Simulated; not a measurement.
SiH4O4: molecular dynamics (part 2 of 5)

Continued. System: SiH4O4. Method: UKS BLYP/STO-3G. It belongs to a series of runs on one base structure; here: dynamics from the start.

Geometry of the input (Å):
```
Si -0.3980  -0.3405  -0.1652
O  1.4442  0.1206  0.6520
O  -0.4413  -1.1613  1.1601
H  0.7411  -0.6999  1.3345
O  -1.2099  1.0336  -0.4280
O  -0.0835  -0.9985  -1.5871
H  1.5296  0.9661  1.0886
H  -1.5665  1.5254  0.3077
H  -0.0156  -0.4454  -2.3626
```

### Output, continued
```
md step   105: t =    52.50 fs  T =  1447.1 K  F+E_penalty+E_count = -15921.11776194 eV  E_kin = 1.309341 eV  conserved = -15919.80842092 eV  (28 SCF iters)
md step   106: t =    53.00 fs  T =  1388.1 K  F+E_penalty+E_count = -15921.06339772 eV  E_kin = 1.256001 eV  conserved = -15919.80739685 eV  (28 SCF iters)
md step   107: t =    53.50 fs  T =  1388.0 K  F+E_penalty+E_count = -15921.06297871 eV  E_kin = 1.255852 eV  conserved = -15919.80712676 eV  (28 SCF iters)
md step   108: t =    54.00 fs  T =  1451.2 K  F+E_penalty+E_count = -15921.12077531 eV  E_kin = 1.313054 eV  conserved = -15919.80772138 eV  (29 SCF iters)
md step   109: t =    54.50 fs  T =  1567.2 K  F+E_penalty+E_count = -15921.22725406 eV  E_kin = 1.417993 eV  conserved = -15919.80926152 eV  (29 SCF iters)
md step   110: t =    55.00 fs  T =  1709.3 K  F+E_penalty+E_count = -15921.35827134 eV  E_kin = 1.546629 eV  conserved = -15919.81164199 eV  (28 SCF iters)
md step   111: t =    55.50 fs  T =  1838.1 K  F+E_penalty+E_count = -15921.47749073 eV  E_kin = 1.663118 eV  conserved = -15919.81437270 eV  (27 SCF iters)
md step   112: t =    56.00 fs  T =  1910.2 K  F+E_penalty+E_count = -15921.54485864 eV  E_kin = 1.728409 eV  conserved = -15919.81644962 eV  (26 SCF iters)
md step   113: t =    56.50 fs  T =  1896.4 K  F+E_penalty+E_count = -15921.53248176 eV  E_kin = 1.715907 eV  conserved = -15919.81657447 eV  (28 SCF iters)
md step   114: t =    57.00 fs  T =  1801.2 K  F+E_penalty+E_count = -15921.44370898 eV  E_kin = 1.629725 eV  conserved = -15919.81398370 eV  (27 SCF iters)
md step   115: t =    57.50 fs  T =  1672.2 K  F+E_penalty+E_count = -15921.32263142 eV  E_kin = 1.513059 eV  conserved = -15919.80957211 eV  (26 SCF iters)
md step   116: t =    58.00 fs  T =  1582.9 K  F+E_penalty+E_count = -15921.23833143 eV  E_kin = 1.432213 eV  conserved = -15919.80611852 eV  (27 SCF iters)
md step   117: t =    58.50 fs  T =  1587.2 K  F+E_penalty+E_count = -15921.24265206 eV  E_kin = 1.436166 eV  conserved = -15919.80648637 eV  (26 SCF iters)
md step   118: t =    59.00 fs  T =  1678.3 K  F+E_penalty+E_count = -15921.32918745 eV  E_kin = 1.518519 eV  conserved = -15919.81066895 eV  (26 SCF iters)
md step   119: t =    59.50 fs  T =  1789.4 K  F+E_penalty+E_count = -15921.43447572 eV  E_kin = 1.619129 eV  conserved = -15919.81534668 eV  (26 SCF iters)
md step   120: t =    60.00 fs  T =  1844.0 K  F+E_penalty+E_count = -15921.48578752 eV  E_kin = 1.668454 eV  conserved = -15919.81733397 eV  (26 SCF iters)
md step   121: t =    60.50 fs  T =  1803.8 K  F+E_penalty+E_count = -15921.44836371 eV  E_kin = 1.632122 eV  conserved = -15919.81624193 eV  (27 SCF iters)
md step   122: t =    61.00 fs  T =  1680.5 K  F+E_penalty+E_count = -15921.33409412 eV  E_kin = 1.520543 eV  conserved = -15919.81355109 eV  (26 SCF iters)
md step   123: t =    61.50 fs  T =  1515.1 K  F+E_penalty+E_count = -15921.18156275 eV  E_kin = 1.370849 eV  conserved = -15919.81071360 eV  (27 SCF iters)
md step   124: t =    62.00 fs  T =  1354.5 K  F+E_penalty+E_count = -15921.03400688 eV  E_kin = 1.225547 eV  conserved = -15919.80845941 eV  (26 SCF iters)
md step   125: t =    62.50 fs  T =  1237.7 K  F+E_penalty+E_count = -15920.92688194 eV  E_kin = 1.119852 eV  conserved = -15919.80702982 eV  (27 SCF iters)
md step   126: t =    63.00 fs  T =  1189.7 K  F+E_penalty+E_count = -15920.88294442 eV  E_kin = 1.076425 eV  conserved = -15919.80651950 eV  (28 SCF iters)
md step   127: t =    63.50 fs  T =  1219.2 K  F+E_penalty+E_count = -15920.91013422 eV  E_kin = 1.103122 eV  conserved = -15919.80701191 eV  (28 SCF iters)
md step   128: t =    64.00 fs  T =  1316.8 K  F+E_penalty+E_count = -15921.00007626 eV  E_kin = 1.191494 eV  conserved = -15919.80858265 eV  (28 SCF iters)
md step   129: t =    64.50 fs  T =  1454.8 K  F+E_penalty+E_count = -15921.12741171 eV  E_kin = 1.316289 eV  conserved = -15919.81112299 eV  (28 SCF iters)
md step   130: t =    65.00 fs  T =  1589.3 K  F+E_penalty+E_count = -15921.25215968 eV  E_kin = 1.438018 eV  conserved = -15919.81414127 eV  (28 SCF iters)
md step   131: t =    65.50 fs  T =  1670.8 K  F+E_penalty+E_count = -15921.32829659 eV  E_kin = 1.511761 eV  conserved = -15919.81653539 eV  (28 SCF iters)
md step   132: t =    66.00 fs  T =  1662.9 K  F+E_penalty+E_count = -15921.32137648 eV  E_kin = 1.504669 eV  conserved = -15919.81670794 eV  (28 SCF iters)
md step   133: t =    66.50 fs  T =  1567.9 K  F+E_penalty+E_count = -15921.23227958 eV  E_kin = 1.418693 eV  conserved = -15919.81358634 eV  (28 SCF iters)
md step   134: t =    67.00 fs  T =  1439.5 K  F+E_penalty+E_count = -15921.11096594 eV  E_kin = 1.302520 eV  conserved = -15919.80844613 eV  (27 SCF iters)
md step   135: t =    67.50 fs  T =  1358.9 K  F+E_penalty+E_count = -15921.03481320 eV  E_kin = 1.229531 eV  conserved = -15919.80528249 eV  (27 SCF iters)
md step   136: t =    68.00 fs  T =  1374.5 K  F+E_penalty+E_count = -15921.05069373 eV  E_kin = 1.243698 eV  conserved = -15919.80699598 eV  (27 SCF iters)
md step   137: t =    68.50 fs  T =  1462.0 K  F+E_penalty+E_count = -15921.13453001 eV  E_kin = 1.322860 eV  conserved = -15919.81167006 eV  (27 SCF iters)
md step   138: t =    69.00 fs  T =  1549.5 K  F+E_penalty+E_count = -15921.21720300 eV  E_kin = 1.402053 eV  conserved = -15919.81514986 eV  (27 SCF iters)
md step   139: t =    69.50 fs  T =  1578.0 K  F+E_penalty+E_count = -15921.24342084 eV  E_kin = 1.427808 eV  conserved = -15919.81561260 eV  (27 SCF iters)
md step   140: t =    70.00 fs  T =  1533.0 K  F+E_penalty+E_count = -15921.20106457 eV  E_kin = 1.387121 eV  conserved = -15919.81394308 eV  (28 SCF iters)
md step   141: t =    70.50 fs  T =  1436.5 K  F+E_penalty+E_count = -15921.11140605 eV  E_kin = 1.299737 eV  conserved = -15919.81166943 eV  (28 SCF iters)
md step   142: t =    71.00 fs  T =  1323.6 K  F+E_penalty+E_count = -15921.00733663 eV  E_kin = 1.197639 eV  conserved = -15919.80969730 eV  (28 SCF iters)
md step   143: t =    71.50 fs  T =  1227.6 K  F+E_penalty+E_count = -15920.91899128 eV  E_kin = 1.110713 eV  conserved = -15919.80827860 eV  (28 SCF iters)
md step   144: t =    72.00 fs  T =  1173.0 K  F+E_penalty+E_count = -15920.86874712 eV  E_kin = 1.061339 eV  conserved = -15919.80740814 eV  (29 SCF iters)
md step   145: t =    72.50 fs  T =  1175.2 K  F+E_penalty+E_count = -15920.87046675 eV  E_kin = 1.063374 eV  conserved = -15919.80709267 eV  (29 SCF iters)
md step   146: t =    73.00 fs  T =  1239.6 K  F+E_penalty+E_count = -15920.92902244 eV  E_kin = 1.121611 eV  conserved = -15919.80741161 eV  (29 SCF iters)
md step   147: t =    73.50 fs  T =  1360.0 K  F+E_penalty+E_count = -15921.03904460 eV  E_kin = 1.230581 eV  conserved = -15919.80846320 eV  (28 SCF iters)
md step   148: t =    74.00 fs  T =  1517.9 K  F+E_penalty+E_count = -15921.18364726 eV  E_kin = 1.373390 eV  conserved = -15919.81025760 eV  (28 SCF iters)
md step   149: t =    74.50 fs  T =  1682.4 K  F+E_penalty+E_count = -15921.33479355 eV  E_kin = 1.522237 eV  conserved = -15919.81255613 eV  (29 SCF iters)
these checks for a lower state are left out or cut short: starts, cluster_reference, orbital_swaps, neighbouring_geometries, increment
490 factors; integrals over basis functions are off by at most 4.1e-5 eV
mean field -15921.45766708 eV, -585.1027773136 hartree, gradient 2.0e-5 eV, S^2 0.000000; 0 other end points of the search recorded, 0 dependent functions left out
the calculation of the forces begins
reference -15921.45789170 eV, -585.1027855681 hartree; 25, 25 occupied and 8, 8 virtual orbitals, 490 factors
490 factors; integrals over basis functions are off by at most 4.1e-5 eV
mean field evaluation 1184: about -15902.8243 eV, gradient 5.3e1 eV
mean field -15921.45766708 eV, -585.1027773136 hartree, gradient 2.0e-5 eV, S^2 0.000000; 1 other end points of the search recorded, 0 dependent functions left out
the calculation of the forces begins
reference -15921.45789170 eV, -585.1027855681 hartree; 25, 25 occupied and 8, 8 virtual orbitals, 490 factors
md step   150: t =    75.00 fs  T =  1815.8 K  F+E_penalty+E_count = -15921.45766708 eV  E_kin = 1.642970 eV  conserved = -15919.81469697 eV  (27 SCF iters)
```

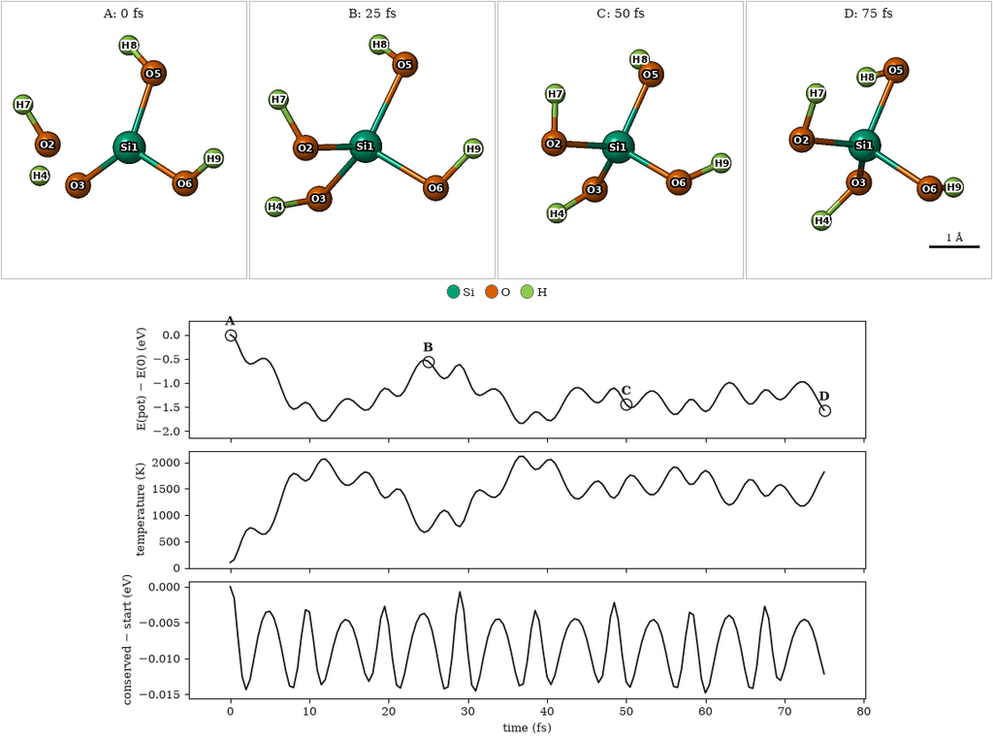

Frames of the molecular dynamics (ball-and-stick, seen at a tilt) above the curves, on which the letters mark them. The trajectory kept here has 151 frames over 75 fs. The temperature starts at 100 K, ranges from 100 to 2115 K and averages 1573 K over the second half. The potential energy ends 1.565 eV below its first value. The conserved quantity stays within 0.015 eV. After an unweighted best fit of the last frame on the first, the root-mean-square displacement is 0.88 Å, and H4 has moved furthest (1.52 Å).

```
Total energy: -15921.45789170 eV, -585.1027855681 hartree
Atom 0 at    -0.059946    -0.226114    -0.032939 Å, force     0.345332    -1.543336    -0.547041 eV/Å
Atom 1 at     1.566865     0.417505     0.266215 Å, force    -0.884248     0.291386    -0.207624 eV/Å
Atom 2 at    -1.087006    -1.342017     1.080876 Å, force     3.140181     0.476408    -0.130462 eV/Å
Atom 3 at    -0.297650    -1.904923     1.601472 Å, force    -1.411170     0.912980    -0.821335 eV/Å
Atom 4 at    -1.273730     0.995709    -0.254525 Å, force     0.572741    -0.369976     0.893134 eV/Å
Atom 5 at     0.041399    -1.117607    -1.551952 Å, force    -1.506656     0.138560     1.482489 eV/Å
Atom 6 at     1.424952     1.360386    -0.208077 Å, force     0.232400    -0.580032     0.440794 eV/Å
Atom 7 at    -1.543911     0.765037     0.731184 Å, force    -1.449215     1.098687     0.143901 eV/Å
Atom 8 at    -0.981255    -1.413593    -1.372089 Å, force     0.960634    -0.424677    -1.253856 eV/Å
Dipole moment:     0.019338     0.027734     0.287993 e Å
```

### Trajectory as extended XYZ (Å, eV, eV/Å), 82 of the 151 frames kept, from step=0 to step=150
```
9
Properties=species:S:1:pos:R:3:forces:R:3 step=0 time_fs=0.0 energy=-15919.89302 temperature=100.0
Si   -0.3980   -0.3405   -0.1652    2.4386   2.7772   0.3272
O     1.4442    0.1206    0.6520   -1.3430  -5.1991  -3.2511
O    -0.4413   -1.1613    1.1601    0.4530  -2.4291   3.7246
H     0.7411   -0.6999    1.3345   -0.5510  -0.0136   0.3096
O    -1.2099    1.0336   -0.4280    0.0482   0.3338  -4.4468
O    -0.0835   -0.9985   -1.5871    0.2656  -4.0378   0.5149
H     1.5296    0.9661    1.0886   -0.0967   4.3676   2.3430
H    -1.5665    1.5254    0.3077   -1.2713   1.5491   3.3754
H    -0.0156   -0.4454   -2.3626    0.0567   2.6519  -2.8968
9
Properties=species:S:1:pos:R:3:forces:R:3 step=2 time_fs=1.0 energy=-15920.11186 temperature=333.8
Si   -0.3960   -0.3388   -0.1620    2.3818   2.7366   0.2247
O     1.4445    0.1170    0.6473   -1.1490  -3.7930  -2.5413
O    -0.4438   -1.1640    1.1599    0.4955  -2.3981   3.7519
H     0.7388   -0.6960    1.3324   -0.5741  -0.0990   0.3985
O    -1.2117    1.0341   -0.4314   -0.3981   0.9942  -3.5615
O    -0.0813   -0.9981   -1.5852    0.3189  -3.7982   0.1308
H     1.5197    0.9881    1.0863   -0.2454   3.0257   1.6382
H    -1.5773    1.5275    0.3223   -0.8357   0.9235   2.4814
H    -0.0185   -0.4350   -2.3624    0.0060   2.4082  -2.5227
9
Properties=species:S:1:pos:R:3:forces:R:3 step=4 time_fs=2.0 energy=-15920.45054 temperature=700.3
Si   -0.3932   -0.3363   -0.1587    2.3279   2.6619   0.3146
O     1.4441    0.1112    0.6412   -0.8606  -0.9887  -1.1537
O    -0.4461   -1.1681    1.1620    0.5150  -2.3174   3.6773
H     0.7311   -0.6931    1.3342   -0.5915  -0.2157   0.4898
O    -1.2138    1.0352   -0.4370   -1.3719   2.3304  -1.7315
O    -0.0789   -0.9999   -1.5832    0.5091  -2.5580  -1.8687
H     1.5074    1.0382    1.0993   -0.4463   0.3206   0.2644
H    -1.5959    1.5380    0.3601    0.0788  -0.3058   0.6181
H    -0.0214   -0.4022   -2.3854   -0.1606   1.0727  -0.6102
9
Properties=species:S:1:pos:R:3:forces:R:3 step=6 time_fs=3.0 energy=-15920.48076 temperature=738.5
Si   -0.3896   -0.3328   -0.1552    2.3037   2.5577   0.4448
O     1.4432    0.1048    0.6343   -0.7536   1.1837  -0.0694
O    -0.4480   -1.1736    1.1663    0.5211  -2.1701   3.5147
H     0.7177   -0.6922    1.3406   -0.5904  -0.3443   0.5354
O    -1.2166    1.0377   -0.4436   -2.1382   3.3125  -0.1845
O    -0.0762   -1.0033   -1.5824    0.6426  -1.2985  -3.7189
H     1.4910    1.0918    1.1151   -0.5042  -1.7467  -0.7803
H    -1.6138    1.5459    0.4041    0.8014  -1.2202  -0.9329
H    -0.0258   -0.3592   -2.4144   -0.2823  -0.2740   1.1913
9
Properties=species:S:1:pos:R:3:forces:R:3 step=7 time_fs=3.5 energy=-15920.42600 temperature=681.3
Si   -0.3875   -0.3307   -0.1535    2.3088   2.4919   0.4858
O     1.4426    0.1018    0.6308   -0.7753   1.8677   0.2850
O    -0.4489   -1.1768    1.1693    0.5200  -2.0707   3.4054
H     0.7089   -0.6930    1.3457   -0.5825  -0.4080   0.5353
O    -1.2185    1.0397   -0.4470   -2.3563   3.5588   0.3482
O    -0.0748   -1.0053   -1.5827    0.6621  -0.8194  -4.2991
H     1.4810    1.1134    1.1207   -0.4849  -2.3821  -1.1066
H    -1.6203    1.5459    0.4235    1.0171  -1.4706  -1.4459
H    -0.0290   -0.3379   -2.4256   -0.3089  -0.7676   1.7918
9
Properties=species:S:1:pos:R:3:forces:R:3 step=9 time_fs=4.5 energy=-15920.38899 temperature=644.2
Si   -0.3827   -0.3259   -0.1498    2.3572   2.3285   0.4861
O     1.4410    0.0966    0.6240   -0.9199   2.5802   0.6838
O    -0.4503   -1.1842    1.1767    0.5048  -1.8281   3.1404
H     0.6871   -0.6975    1.3597   -0.5563  -0.5284   0.4970
O    -1.2234    1.0453   -0.4536   -2.4756   3.6008   0.9617
O    -0.0715   -1.0097   -1.5854    0.6141  -0.1730  -4.7461
H     1.4575    1.1386    1.1235   -0.3952  -3.0072  -1.4449
H    -1.6256    1.5351    0.4513    1.1780  -1.6082  -1.9694
H    -0.0375   -0.3017   -2.4341   -0.3072  -1.3644   2.3915
9
Properties=species:S:1:pos:R:3:forces:R:3 step=11 time_fs=5.5 energy=-15920.60192 temperature=878.7
Si   -0.3771   -0.3203   -0.1460    2.4578   2.1180   0.3731
O     1.4388    0.0930    0.6176   -1.1415   2.6053   0.7408
O    -0.4515   -1.1927    1.1861    0.4553  -1.5482   2.8238
H     0.6600   -0.7071    1.3785   -0.5129  -0.6322   0.4284
O    -1.2298    1.0530   -0.4597   -2.2256   3.1420   1.0275
O    -0.0679   -1.0141   -1.5910    0.4807   0.1107  -4.3899
H     1.4303    1.1354    1.1126   -0.2797  -2.9519  -1.4529
H    -1.6198    1.5091    0.4605    1.0253  -1.3495  -1.8775
H    -0.0490   -0.2783   -2.4202   -0.2595  -1.4942   2.3267
9
Properties=species:S:1:pos:R:3:forces:R:3 step=13 time_fs=6.5 energy=-15921.02013 temperature=1336.0
Si   -0.3707   -0.3139   -0.1421    2.6135   1.8480   0.1671
O     1.4359    0.0910    0.6116   -1.3892   1.9354   0.4371
O    -0.4524   -1.2022    1.1971    0.3345  -1.2651   2.4628
H     0.6280   -0.7227    1.4013   -0.4253  -0.7014   0.3572
O    -1.2375    1.0626   -0.4651   -1.6358   2.2670   0.4919
O    -0.0639   -1.0186   -1.5991    0.3009  -0.0049  -3.3313
H     1.4004    1.1043    1.0880   -0.1738  -2.1982  -1.1246
H    -1.6044    1.4704    0.4521    0.5706  -0.7475  -1.1198
H    -0.0629   -0.2689   -2.3843   -0.1952  -1.1332   1.6596
9
Properties=species:S:1:pos:R:3:forces:R:3 step=15 time_fs=7.5 energy=-15921.37711 temperature=1724.9
Si   -0.3633   -0.3070   -0.1381    2.8224   1.4938  -0.0810
O     1.4322    0.0900    0.6059   -1.5917   0.3491  -0.3335
O    -0.4531   -1.2124    1.2096    0.0881  -1.0197   2.0527
H     0.5920   -0.7450    1.4276   -0.2435  -0.7063   0.3114
O    -1.2461    1.0736   -0.4703   -0.7657   1.1114  -0.6959
O    -0.0598   -1.0230   -1.6093    0.1265  -0.6484  -1.6320
H     1.3688    1.0528    1.0530   -0.1314  -0.5111  -0.3554
H    -1.5838    1.4247    0.4335   -0.1517   0.1066   0.3405
H    -0.0788   -0.2700   -2.3329   -0.1531  -0.1753   0.3931
9
Properties=species:S:1:pos:R:3:forces:R:3 step=17 time_fs=8.5 energy=-15921.41000 temperature=1763.9
Si   -0.3550   -0.2995   -0.1341    3.0526   1.0354  -0.2806
O     1.4276    0.0893    0.5999   -1.6231  -2.1043  -1.5336
O    -0.4537   -1.2232    1.2233   -0.3425  -0.8525   1.5743
H     0.5537   -0.7740    1.4569    0.0871  -0.6121   0.3194
O    -1.2552    1.0852   -0.4759    0.1137   0.0410  -2.0820
O    -0.0557   -1.0279   -1.6204    0.0237  -1.7275   0.3415
H     1.3359    0.9969    1.0148   -0.2335   2.0767   0.8269
H    -1.5645    1.3799    0.4183   -0.8974   0.8986   2.0159
H    -0.0961   -0.2724   -2.2780   -0.1807   1.2446  -1.1819
9
Properties=species:S:1:pos:R:3:forces:R:3 step=19 time_fs=9.5 energy=-15921.29385 temperature=1644.6
Si   -0.3457   -0.2917   -0.1302    3.2160   0.4976  -0.3391
O     1.4220    0.0873    0.5931   -1.4589  -4.0362  -2.4968
O    -0.4546   -1.2346    1.2380   -0.9776  -0.7863   1.0094
H     0.5164   -0.8088    1.4893    0.5837  -0.3985   0.3960
O    -1.2643    1.0969   -0.4827    0.5317  -0.4725  -2.4508
O    -0.0515   -1.0338   -1.6314   -0.0062  -2.4228   1.6473
H     1.3007    0.9608    0.9844   -0.4209   4.1847   1.7785
H    -1.5537    1.3435    0.4218   -1.2100   1.1907   2.6468
H    -0.1152   -0.2632   -2.2341   -0.2578   2.2434  -2.1913
9
Properties=species:S:1:pos:R:3:forces:R:3 step=20 time_fs=10.0 energy=-15921.33120 temperature=1685.6
Si   -0.3406   -0.2877   -0.1283    3.2369   0.2221  -0.3071
O     1.4188    0.0854    0.5891   -1.3930  -4.0762  -2.5554
O    -0.4552   -1.2404    1.2456   -1.3456  -0.7828   0.6995
H     0.4995   -0.8278    1.5069    0.8694  -0.2558   0.4526
O    -1.2687    1.1026   -0.4866    0.5002  -0.4959  -1.9816
O    -0.0494   -1.0372   -1.6365   -0.0345  -2.2674   1.7799
H     1.2816    0.9567    0.9751   -0.4314   4.3254   1.8425
H    -1.5525    1.3295    0.4329   -1.1323   1.1211   2.2895
H    -0.1256   -0.2509   -2.2195   -0.2697   2.2096  -2.2198
```

Time and hardware: the BLYP/STO-3G dynamics run behind this (9 atoms in its input) took 9.5 min (wall time) on one thread of Intel Xeon at 2.5 GHz (Skylake/Cascade Lake), with a peak memory of 0.12 GiB. Launch command: `dft run input.yaml --threads 1 --pin off --max-ram 2048MiB --backend cpu --events-out ev --progress --plain --runs-dir out`. The host was shared, so the time is rough. The program was a development build.
